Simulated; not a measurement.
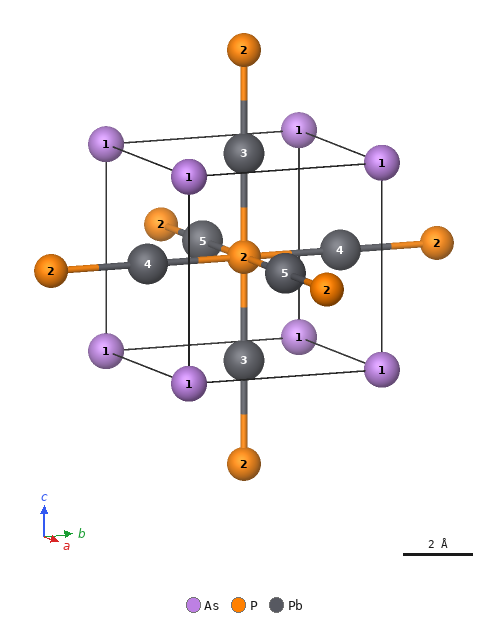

*The structure (ball-and-stick view of the cell of the calculation, seen slightly off an axis; bonded neighbours outside the cell are drawn too; atoms are numbered from 1 in the order of the input).*

# Pb₃AsP: single-point calculation

- system: Pb₃AsP (5 atoms in the cell)
- method: DFT PBE, scalar-relativistic, plane waves, PAW, no spin polarisation

Figures and captions count atoms from 1; the log counts them from 0 in places.

**Input file**
```yaml
crystal:
  lattice:
    - [6.1733104573, 0.0, 0.0]
    - [0.0, 6.1733104573, 0.0]
    - [0.0, 0.0, 6.1733104573]
  atoms:
    - { symbol: As, position: [0.0, 0.0, 0.0] }
    - { symbol: P, position: [0.5, 0.5, 0.5] }
    - { symbol: Pb, position: [0.5, 0.5, 0.0] }
    - { symbol: Pb, position: [0.5, 0.0, 0.5] }
    - { symbol: Pb, position: [0.0, 0.5, 0.5] }
basis:
  ecutwfc: 420
kpoints:
  mp_grid: { grid: [4, 4, 4] }
hamiltonian:
  xc: pbe
scf:
  occupations: { method: gaussian, width: 0.05 }
output:
  forces: true
  stress: true
  eigenvalues: true
```

Launch command:
```bash
dft run input.yaml --threads 1 --pin off --max-ram 1228MiB --backend cpu --events-out ev --progress --plain --runs-dir out
```

**What the program printed**
```
Engine: dft, x86_64-unknown-linux-gnu
Pseudopotentials: kind: paw
Pseudopotential: As, paw, valence charge 15, recommended cutoff 420 eV (normal), As.paw
Pseudopotential: P, paw, valence charge 5, recommended cutoff 420 eV (normal), P.paw
Pseudopotential: Pb, paw, valence charge 14, recommended cutoff 420 eV (normal), Pb.paw
Functional definition: PBE
  parameter kappa = 0.804
  parameter beta = 0.06672455060314922
  exchange = pbe_x(kappa = kappa, mu = beta*pi^2/3)
  correlation = pbe_c(beta = beta)
Crystal: 5 atoms, lattice volume = 235.263 Å³
Basis set: ecut = 420 eV, 4625 PW (Γ), exchange–correlation on 90×90×90 points (8 copies of the dense FFT grid, shifted against one another)
Bands: 38, of which v1, the nominal top of the filled ones, is band 31 counted from 1 (30 counted from 0)
Symmetry: 48 space group operations
Space group: Pm-3m (ITA 221), of the structure as read, at distance tolerance 6.2e-5 Å
k-points: 10 of 64
Non-local potential: As, projectors of the file, l = 0: 2, l = 1: 2, l = 2: 3, l = 3: 1
Non-local potential: P, projectors of the file, l = 0: 2, l = 1: 2, l = 2: 2
Non-local potential: Pb, projectors of the file, l = 0: 2, l = 1: 2, l = 2: 2, l = 3: 2
PAW form: soft (Blöchl's): semilocal exchange-correlation on the pseudo side does not see the compensation charge
PAW one-centre angular grid: As, 590 points (default); XC on 64 Gauss nodes
PAW one-centre angular grid: P, 110 points (default); XC on 64 Gauss nodes
PAW one-centre angular grid: Pb, 590 points (default); XC on 64 Gauss nodes
Initial density: superposition of atomic densities (neutral atoms: chi_scale 0, normalization atom), corrected by the library's trained network
Initial wavefunctions: pseudopotential atomic-orbital guess
Functional: x = pbe(κ = 0.804, μ = 0.2195149727645171), c = pbe(β = 0.06672455060314922)
SCF iter   1: F=—  HF=-41326.730937 eV  |F-HF|=—  |Δ(HF+E_count)|=         —  Δρ=2.78e-3  dr2=7.59e-2  ethr=1.77e-3  ⟨swp⟩=8.3  Hψ=1717  notcnv=0
preconditioner: auto → LDOS  [insulator: Δε(μ)=0.074 eV  Ē_g=13.354 eV  σ=0.050 eV  W_gap=0.66  n_scr=32 (ndim 8)  ℏωp=17.5 eV  f_vac=0.023  D(μ)=2.35/eV (n_scr^D=6)  ε∞_Penn≈2.7  β→1.0]
SCF iter   2: F=—  HF=-41326.935886 eV  |F-HF|=—  |Δ(HF+E_count)|=   2.05e-1  Δρ=1.36e-2  dr2=2.38e0  ethr=1.22e-4  ⟨swp⟩=3.6  Hψ=1009  notcnv=0  defer=15
SCF iter   3: F=—  HF=-41326.727416 eV  |F-HF|=—  |Δ(HF+E_count)|=   2.08e-1  Δρ=1.77e-3  dr2=2.49e-2  ethr=1.22e-4  ⟨swp⟩=3.3  Hψ=576  notcnv=0  defer=15
SCF iter   4: F=—  HF=-41326.722468 eV  |F-HF|=—  |Δ(HF+E_count)|=   4.95e-3  Δρ=2.80e-4  dr2=6.83e-4  ethr=4.02e-5  ⟨swp⟩=2.0  Hψ=491  notcnv=0  defer=3
automatic band count: iteration 4 solves 37 bands in place of 38: the levels show a gap, and the empty bands left out lie too high to hold charge; the band table lists the bands solved (type scf.n_extra_bands for more)
SCF iter   5: F=—  HF=-41326.722538 eV  |F-HF|=—  |Δ(HF+E_count)|=   7.03e-5  Δρ=3.87e-5  dr2=5.80e-6  ethr=1.10e-6  ⟨swp⟩=2.1  Hψ=450  notcnv=0  defer=3
SCF iter   6: F=—  HF=-41326.722487 eV  |F-HF|=—  |Δ(HF+E_count)|=   5.16e-5  Δρ=1.71e-5  dr2=2.35e-6  ethr=9.35e-9  ⟨swp⟩=2.8  Hψ=688  notcnv=0  defer=3
SCF iter   7: F=-41326.722487 eV  HF=-41326.722487 eV  |F-HF|=8.27e-9  |Δ(HF+E_count)|=   1.15e-7  Δρ=2.89e-6  dr2=3.32e-8  ethr=1.61e-10  ⟨swp⟩=9.0  Hψ=1656  notcnv=0
SCF 1 converged in 7 iterations: F = -41326.722487 eV  dr2 = 3.32e-8
  greatest PAW one-centre occupation: 0.999 electrons in one spin orbital (limit 2), on the As atom at site 0 (counted from 0), in its partial waves of l = 2
```

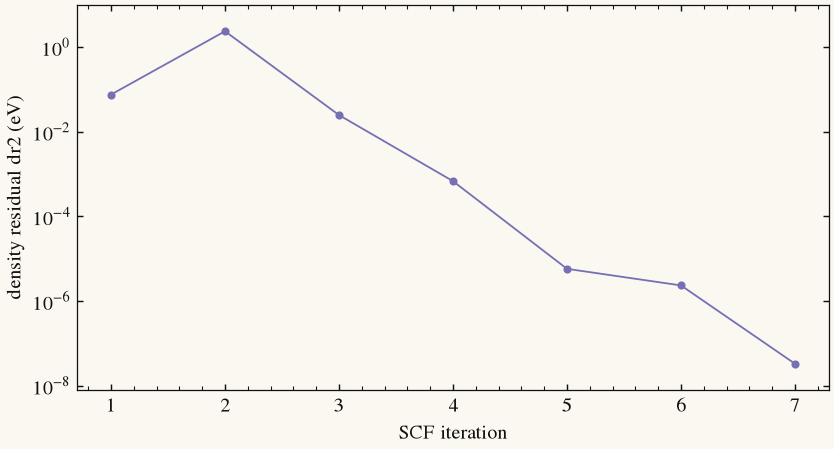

*Convergence of the self-consistent field: density residual dr2 against the SCF iteration.*

The residual comes down, with one marked jump up, by a factor of about 30, at step 2.

```
SCF converged after 7 iterations
Free energy (F): -41326.722487 eV
Harris-Foulkes:  -41326.722487 eV  (|F-HF|=8.27e-9)
Internal energy: -41326.719438 eV  (E = F + TS)
E sigma→0 (E₀):  -41326.720962 eV
Entropy (-TS):   -0.003049 eV (-0.610 meV/atom)
Fermi energy:    3.874559 eV
--- Per-component energies (eV) ---
  E_band       = -733.449508
  E_kinetic    = 1015.064535
  E_local      = -6593.092935  (includes V_loc(G=0)·N_el)
  E_nonlocal   = 411.147806
  E_hartree    = 2861.833612
  E_xc         = -791.683754
  E_vxc        = -521.399423  (∫ρ·V_xc dr)
  E_paw        = -33614.706895  (= ΣΔE_a)
  E_vpaw       = -768.834273  (= ΣTr[D̂ρ^β])
  E_aug_tail   = 0.000153  (compensation charges beyond the density's cutoff)
  E_ewald      = -4615.281960
  E_smearing   = -0.003049  (= −TS)
  E_closure    = -0.000000  (closes the sum)
  Σ components = -41326.722487   (vs F -41326.722487, Δ=0.00e0)
--- Forces (eV/Å), atoms counted from 1 ---
  atom   1  As    -0.00000000     0.00000000     0.00000000
  atom   2  P      0.00000000    -0.00000000     0.00000000
  atom   3  Pb     0.00000000     0.00000000     0.00000000
  atom   4  Pb     0.00000000    -0.00000000     0.00000000
  atom   5  Pb     0.00000000    -0.00000000    -0.00000000
  max |Σ_I F_I| component: 2.82e-28 eV/Å
--- Stress (GPa, compression-positive) ---
       -5.868255       0.000000       0.000000
        0.000000      -5.868255       0.000000
        0.000000       0.000000      -5.868255
  P = ⅓ Tr σ = -5.8683 GPa (-58.683 kbar)
--- Band table (eV; the first three rows and the last of 10) ---
  k-point 0: bands = ["-31.2962", "-31.2962", "-31.2962", "-31.2962", "-31.2962", "-13.5528", "-13.5528", "-13.5384", "-13.5384", "-13.5384", "-13.5315", "-13.4900", "-13.4865", "-13.4865", "-13.4865", "-13.4440", "-13.4440", "-13.4440", "-13.4359", "-13.4359", "-6.5516", "-5.2155", "-3.9597", "-3.9597", "-2.7574", "0.7940", "0.7940", "0.7940", "3.3961", "3.3961", "3.3961", "5.1177", "5.1177", "5.1177", "5.9377", "5.9377", "5.9377"]
  k-point 1: bands = ["-31.2962", "-31.2962", "-31.2962", "-31.2962", "-31.2962", "-13.5527", "-13.5501", "-13.5382", "-13.5382", "-13.5381", "-13.5341", "-13.4867", "-13.4824", "-13.4805", "-13.4805", "-13.4504", "-13.4504", "-13.4440", "-13.4409", "-13.4359", "-6.4311", "-5.2439", "-4.1921", "-3.9528", "-2.9829", "0.8902", "0.8902", "1.7690", "3.3332", "3.3332", "3.5817", "4.7770", "4.9202", "4.9202", "5.1977", "5.6244", "5.6244"]
  k-point 2: bands = ["-31.2962", "-31.2962", "-31.2962", "-31.2962", "-31.2962", "-13.5525", "-13.5457", "-13.5383", "-13.5381", "-13.5381", "-13.5379", "-13.4870", "-13.4719", "-13.4659", "-13.4659", "-13.4655", "-13.4655", "-13.4488", "-13.4440", "-13.4358", "-6.2705", "-5.3212", "-4.4201", "-3.9458", "-3.1288", "1.0010", "1.0010", "3.2088", "3.2088", "3.2799", "3.6550", "4.5161", "4.8647", "5.0191", "5.0191", "5.1479", "5.1479"]
  k-point 9: bands = ["-31.2962", "-31.2962", "-31.2962", "-31.2962", "-31.2962", "-13.5474", "-13.5474", "-13.5474", "-13.5463", "-13.5340", "-13.5340", "-13.4764", "-13.4764", "-13.4764", "-13.4587", "-13.4587", "-13.4587", "-13.4433", "-13.4433", "-13.4433", "-5.5709", "-5.2292", "-4.4569", "-4.4569", "-4.4569", "2.0884", "2.0884", "2.0884", "3.8946", "3.8946", "3.8946", "5.1373", "5.1373", "5.1373", "5.1558", "5.5153", "5.5153"]
```

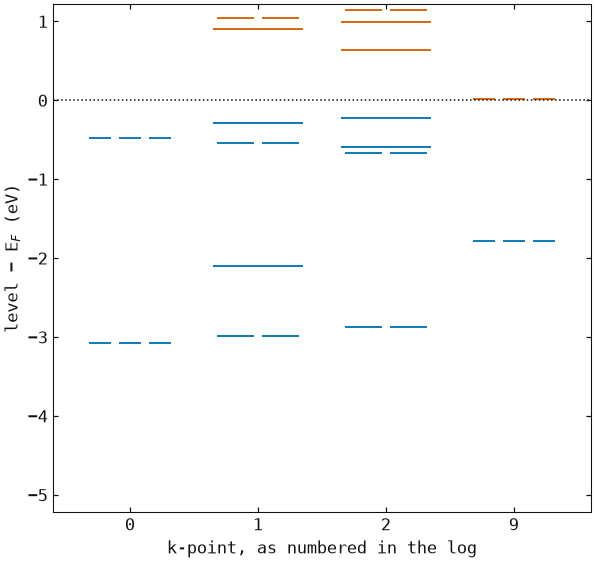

*Kohn–Sham levels near the Fermi level (dotted) at the few k-points that the log prints; levels within 0.02 eV of each other stand side by side.*

The system is metallic on the full mesh.

**Summary**

- outcome: converged
- space group (tolerance 0.01 Å): Pm-3m (221)
- electrons treated: 62
- free energy: −41326.7225 eV
- Fermi energy: 3.875 eV
- gap on the k-point mesh: none (metallic)
- pressure: −5.87 GPa
- largest force (length of the vector): under 0.001 eV/Å
- hardware: 1 thread of Intel Xeon @ 2.50GHz (Skylake/Cascade Lake), 128 GiB of memory available, shared host
- wall time: 6.4 s
- peak memory: 0.51 GiB

Spin–orbit coupling is left out, which matters for Pb. The cell is under a tension of 5.9 GPa at this level, so it is not at its equilibrium volume.
